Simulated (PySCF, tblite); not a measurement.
# C3H2O: changes of charge

Aim: compute the changes of charge of C3H2O (`C=C=C=O`).

Programs: tblite 0.8.0 and PySCF 2.14.0, with routines of our own; each step states its level. All values are computed. Atoms count from 0.

## 1. The system as given

6 atoms, charge 0, multiplicity 1; geometry from: start built from the parent or by distance geometry.

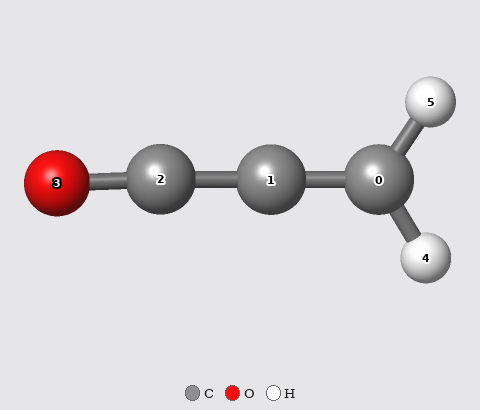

The starting geometry (carbon grey, oxygen red, hydrogen white).

## 2. Geometry optimisation with GFN2-xTB

The job: settings as JSON, then the geometry in Å.

```
{"job": {"kind": "relax", "xc": "GFN2-xTB", "basis": "xTB"}, "charge": 0, "multiplicity": 1}
C     -1.085900    -0.038200    -0.047500
C      0.193900     0.000700    -0.017000
C      1.507600     0.028200     0.057600
O      2.735000     0.113100     0.086900
H     -1.687500     0.890900    -0.095800
H     -1.656900    -0.990800    -0.027300
```

The run is started by

```bash
OMP_NUM_THREADS=1 python redox_run.py task.json out
```

The driver reads the jobs from task.json and runs them one after another.

Log:

```text
step      E/eV     max force
  0    -310.14506    5.411
  1    -310.22637    4.536
  2    -310.41975    1.028
  3    -310.41676    2.343
  4    -310.44243    0.300
  5    -310.44494    0.125
  6    -310.44572    0.072
  7    -310.44603    0.071
  8    -310.44672    0.060
  9    -310.44688    0.043
 10    -310.44695    0.032
 11    -310.44700    0.028
 12    -310.44705    0.023
 13    -310.44707    0.015
 14    -310.44708    0.013
 15    -310.44709    0.013
 16    -310.44710    0.013
 17    -310.44711    0.014
 18    -310.44712    0.014
 19    -310.44714    0.017
 20    -310.44717    0.030
 21    -310.44725    0.056
 22    -310.44742    0.098
 23    -310.44769    0.124
 24    -310.44835    0.175
 25    -310.44925    0.165
 26    -310.44990    0.067
 27    -310.45031    0.104
 28    -310.45079    0.136
 29    -310.45238    0.198
 30    -310.45419    0.142
 31    -310.45499    0.117
 32    -310.45544    0.089
 33    -310.45567    0.061
 34    -310.45583    0.031
 35    -310.45591    0.012
 36    -310.45593    0.006
```

Hardware: 1 thread of Arm Neoverse V1, shared host.

Relaxation path: (not every step is listed) (the energy doesn't fall at every step)

```tsv
step	energy from step 0 (eV)	largest force (eV/Å)
0	0.0000	5.4111
1	-0.0813	4.5358
2	-0.2747	1.0285
3	-0.2717	2.3430
4	-0.2974	0.3000
5	-0.2999	0.1247
6	-0.3007	0.0719
7	-0.3010	0.0706
8	-0.3017	0.0597
10	-0.3019	0.0316
12	-0.3020	0.0231
14	-0.3020	0.0127
16	-0.3020	0.0132
18	-0.3021	0.0136
20	-0.3021	0.0302
22	-0.3024	0.0978
24	-0.3033	0.1755
26	-0.3048	0.0669
28	-0.3057	0.1365
30	-0.3091	0.1419
31	-0.3099	0.1173
32	-0.3104	0.0892
33	-0.3106	0.0605
34	-0.3108	0.0311
35	-0.3109	0.0124
36	-0.3109	0.0061
```

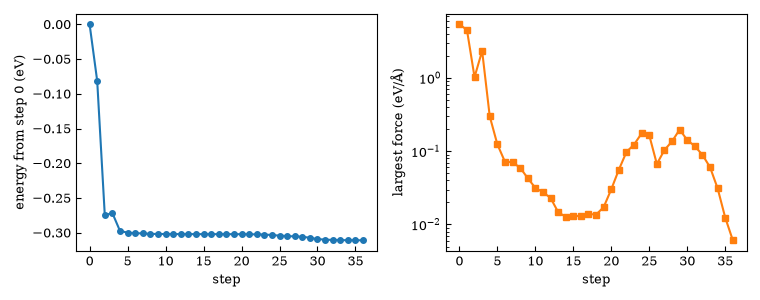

Energy and largest force along the relaxation.

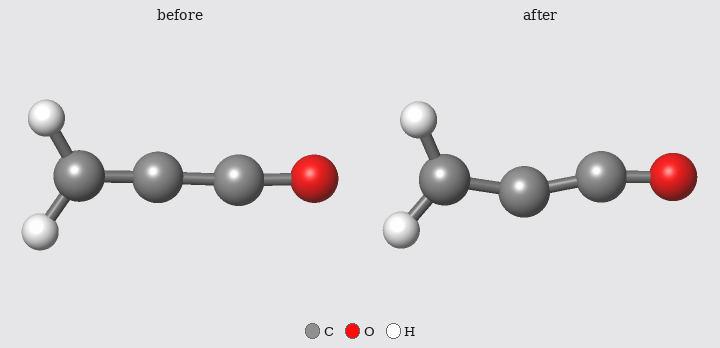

The geometry before (left) and after (right).

Close pairs (by a distance rule), those that changed most:

```tsv
bond	before (Å)	after (Å)	change (Å)
C2–O3	1.231	1.170	-0.060
C1–C2	1.316	1.273	-0.043
C0–C1	1.281	1.315	+0.034
C0–H5	1.111	1.081	-0.030
C0–H4	1.108	1.084	-0.024
```

The final coordinates are the input of the step that follows.

## 3. Harmonic vibrations with GFN2-xTB

The job: settings as JSON, then the geometry in Å.

```
{"job": {"kind": "ir", "xc": "GFN2-xTB", "basis": "xTB"}, "charge": 0, "multiplicity": 1}
C     -1.068513    -0.062838    -0.043316
C      0.238253    -0.195348     0.010346
C      1.471818     0.116020     0.041851
O      2.640122     0.172955     0.081201
H     -1.560330     0.901729    -0.102590
H     -1.715104    -0.928538    -0.030641
```

Log:

```text
mode    cm-1     km/mol
  1     173.1     10.28
  2     220.6      1.74
  3     386.8     20.20
  4     597.7     12.72
  5     913.1     22.62
  6     974.3     10.32
  7    1026.4      0.36
  8    1410.0      6.00
  9    1775.3     74.13
 10    2314.0   1023.27
 11    3000.2     24.64
 12    3059.2     11.59
ZPE 94.808  H(298)-E 109.321  G(298)-E 27.096 kJ/mol  S 275.78 J/(mol K)
```

The strongest bands and the atoms that carry them (share of the mass-weighted mode):

```tsv
cm⁻¹	km/mol	atoms
387	20.2	C2 71 %, O3 23 %
598	12.7	C2 49 %, C1 30 %
913	22.6	H5 43 %, H4 33 %, C0 23 %
974	10.3	C0 34 %, O3 29 %, H5 25 %
1775	74.1	C1 45 %, C0 25 %, O3 18 %, C2 11 %
2314	1023.3	C2 60 %, C1 26 %, O3 12 %
3000	24.6	H4 93 %
3059	11.6	H5 93 %
```

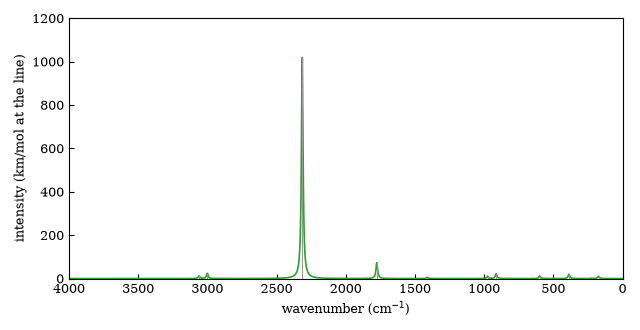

The infrared spectrum from these modes, unscaled. Lines are broadened to a width of 14 cm⁻¹ (Lorentzian).

## 4. Relaxing the molecule at PBE0-D3(BJ)/def2-SVP

The job, as its differences from that of step 3:

```diff
@@ -1,2 +1,2 @@
-{"job": {"kind": "ir", "xc": "GFN2-xTB", "basis": "xTB"}, "charge": 0, "multiplicity": 1}
+{"job": {"xc": "PBE0", "basis": "def2-SVP", "d3": "d3bj", "grid": 1, "kind": "geom"}, "charge": 0, "multiplicity": 1}
 C     -1.068513    -0.062838    -0.043316
```

Log:

```text
step   0  E = -190.29459755  max force = 0.030259
step   1  E = -190.29609094  max force = 0.004483
step   2  E = -190.29624929  max force = 0.001212
step   3  E = -190.29625109  max force = 0.000124
optimisation converged
```

Run time: 4.2 s. Hardware: 1 thread of Arm Neoverse V1, shared host.

Relaxation path:

```tsv
step	energy from step 0 (eV)	largest force component (eV/Å)
0	0.0000	1.5560
1	-0.0406	0.2305
2	-0.0449	0.0623
3	-0.0450	0.0064
```

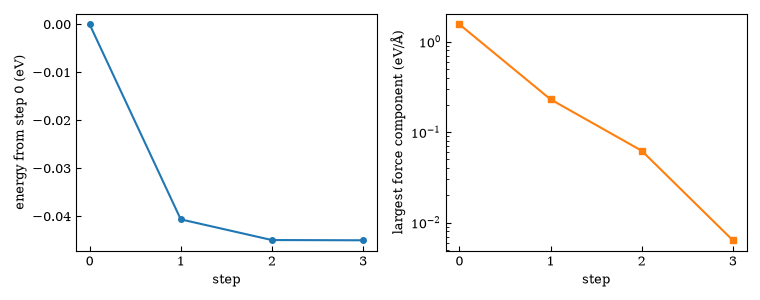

Energy and largest force along the relaxation.

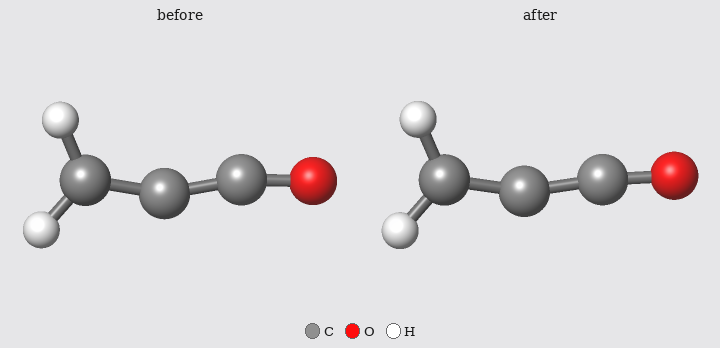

The geometry before (left) and after (right).

Distances of close pairs at the start and the end, largest changes first:

```tsv
bond	before (Å)	after (Å)	change (Å)
C0–H5	1.081	1.099	+0.018
C1–C2	1.273	1.288	+0.016
C0–H4	1.084	1.100	+0.016
C0–C1	1.315	1.322	+0.007
C2–O3	1.170	1.170	-0.000
```

The end geometry stands in the next job.

```tsv
at the end point	value
point group (found at 0.08 Å tolerance)	Cs
rotational constants (GHz, main isotopes)	237.8, 4.203, 4.130
dipole moment (D)	2.54
```

## 5. Harmonic vibrations (C₃H₂O): PBE0-D3(BJ)/def2-SVP

The job: settings as JSON, then the geometry in Å.

```
{"job": {"xc": "PBE0", "basis": "def2-SVP", "d3": "d3bj", "grid": 2, "kind": "hessian"}, "charge": 0, "multiplicity": 1}
C     -1.076262    -0.080058    -0.045839
C      0.240689    -0.179916     0.010084
C      1.498119     0.098326     0.046996
O      2.658860     0.241807     0.086441
H     -1.590129     0.890644    -0.107519
H     -1.725374    -0.966544    -0.032983
```

Log:

```text
coarse grid: 5584 points
cycle   1  E = -190.1823677196  dE =  6.285e-01  |g| = 6.161e-01  |ddm| = 3.070e+00
cycle   2  E = -189.8564988953  dE =  3.259e-01  |g| = 1.407e+00  |ddm| = 1.801e+00
cycle   3  E = -190.2493293094  dE = -3.928e-01  |g| = 2.068e-01  |ddm| = 1.322e+00
cycle   4  E = -190.2598689776  dE = -1.054e-02  |g| = 6.839e-02  |ddm| = 2.619e-01
cycle   5  E = -190.2610188350  dE = -1.150e-03  |g| = 2.184e-02  |ddm| = 9.660e-02
cycle   6  E = -190.2611381516  dE = -1.193e-04  |g| = 9.386e-03  |ddm| = 2.972e-02
cycle   7  E = -190.2611619936  dE = -2.384e-05  |g| = 1.300e-03  |ddm| = 9.249e-03
cycle   8  E = -190.2611624964  dE = -5.028e-07  |g| = 2.708e-04  |ddm| = 2.212e-03
final grid: 55576 points
cycle   9  E = -190.2962498196  dE =  6.725e-06  |g| = 1.036e-02  |ddm| = 2.326e-02
cycle  10  E = -190.2961478613  dE =  1.020e-04  |g| = 2.406e-02  |ddm| = 2.678e-02
cycle  11  E = -190.2962718928  dE = -1.240e-04  |g| = 1.222e-03  |ddm| = 2.032e-02
cycle  12  E = -190.2962723093  dE = -4.165e-07  |g| = 3.228e-04  |ddm| = 1.734e-03
cycle  13  E = -190.2962723314  dE = -2.210e-08  |g| = 8.167e-05  |ddm| = 3.595e-04
cycle  14  E = -190.2962723332  dE = -1.852e-09  |g| = 3.962e-05  |ddm| = 1.266e-04
cycle  15  E = -190.2962723336  dE = -4.210e-10  |g| = 7.114e-06  |ddm| = 3.877e-05
cycle  16  E = -190.2962723337  dE = -1.910e-11  |g| = 8.263e-07  |ddm| = 1.148e-05
converged SCF energy = -190.2962723337

mode    cm-1
  1      90.6
  2     247.8
  3     486.6
  4     687.9
  5     953.4
  6    1015.4
  7    1045.1
  8    1452.7
  9    1833.9
 10    2352.7
 11    3099.1
 12    3187.4
ZPE 98.409  H(298)-E 112.817  G(298)-E 30.380 kJ/mol  S 276.50 J/(mol K)
```

Run time: 22 s. Hardware: 1 thread of Arm Neoverse V1, shared host; peak memory 0.9 GiB.

Zero-point energy 98.41 kJ/mol (xTB gave 94.81).

## 6. Single point (C₃H₂O): wB97X-D3(BJ)/ma-def2-TZVP

Geometry: PBE0-D3(BJ)/def2-SVP.

The job: settings as JSON, then the geometry in Å.

```
{"job": {"kind": "sp", "xc": "wB97X", "basis": "ma-def2-TZVP", "d3": "d3bj", "grid": 2}, "charge": 0, "multiplicity": 1}
C     -1.076262    -0.080058    -0.045839
C      0.240689    -0.179916     0.010084
C      1.498119     0.098326     0.046996
O      2.658860     0.241807     0.086441
H     -1.590129     0.890644    -0.107519
H     -1.725374    -0.966544    -0.032983
```

Log:

```text
coarse grid: 5584 points
cycle   1  E = -190.6925339479  dE =  7.386e-01  |g| = 6.676e-01  |ddm| = 2.346e+00
cycle   2  E = -190.6052726035  dE =  8.726e-02  |g| = 1.021e+00  |ddm| = 1.721e+00
cycle   3  E = -190.7870392623  dE = -1.818e-01  |g| = 8.599e-02  |ddm| = 6.807e-01
cycle   4  E = -190.7884927622  dE = -1.453e-03  |g| = 4.021e-02  |ddm| = 1.727e-01
cycle   5  E = -190.7889389068  dE = -4.461e-04  |g| = 7.111e-03  |ddm| = 1.086e-01
cycle   6  E = -190.7889706042  dE = -3.170e-05  |g| = 2.511e-03  |ddm| = 3.026e-02
cycle   7  E = -190.7889770078  dE = -6.404e-06  |g| = 1.360e-03  |ddm| = 1.051e-02
final grid: 55576 points
cycle   8  E = -190.7836616958  dE = -1.952e-05  |g| = 4.627e-03  |ddm| = 7.576e-02
cycle   9  E = -190.7836585227  dE =  3.173e-06  |g| = 6.454e-03  |ddm| = 1.248e-02
cycle  10  E = -190.7836653300  dE = -6.807e-06  |g| = 3.820e-04  |ddm| = 4.229e-03
cycle  11  E = -190.7836653849  dE = -5.494e-08  |g| = 2.123e-04  |ddm| = 1.278e-03
cycle  12  E = -190.7836654078  dE = -2.282e-08  |g| = 7.554e-05  |ddm| = 7.349e-04
cycle  13  E = -190.7836654138  dE = -6.055e-09  |g| = 2.828e-05  |ddm| = 4.859e-04
converged SCF energy = -190.7836654138
```

Wall time 5.3 s (1 thread of Arm Neoverse V1, shared host); peak memory 0.55 GiB.

Orbitals, density, ELF and potential are computed afterwards from the orbital file.

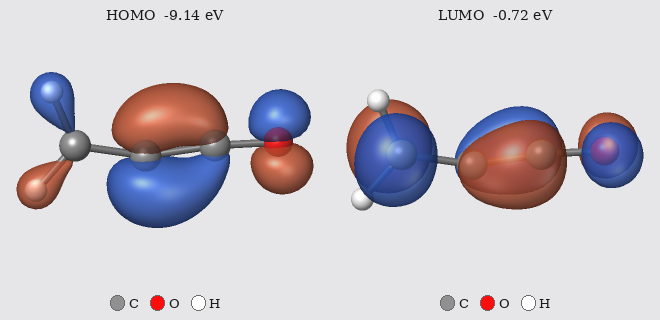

wB97X/ma-def2-TZVP orbitals near the gap, drawn at the value that encloses 70 % of each; the two colours are the two signs.

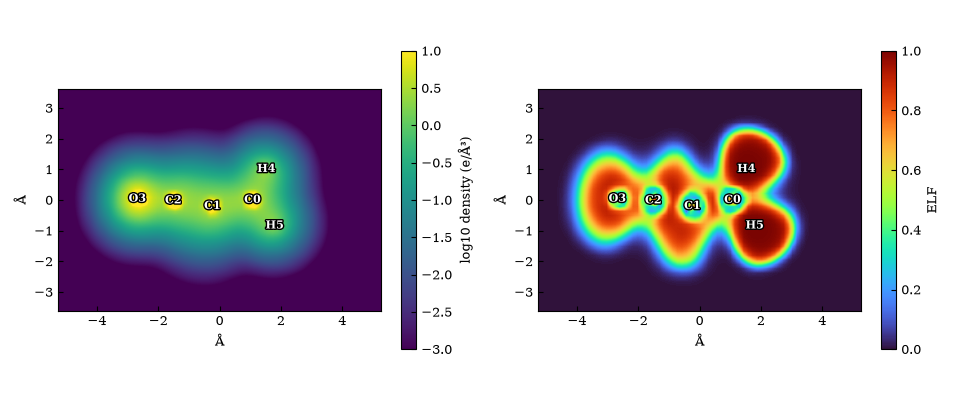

Density (left) and ELF (right) in a plane through or near 6 of the atoms.

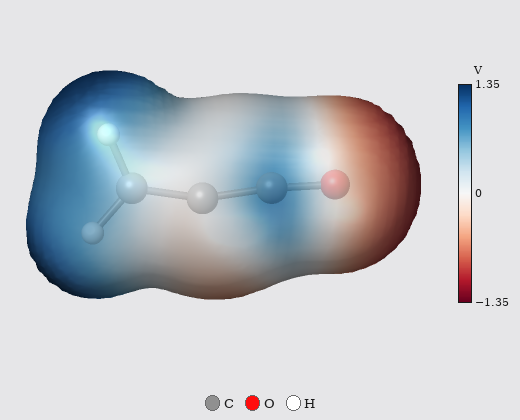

Electrostatic potential on the surface of density 0.002 e/bohr³; red is low, blue high. It runs from -1.01 V near O3 to 1.35 V near H4.

(Part 1 of 3 ends here.)
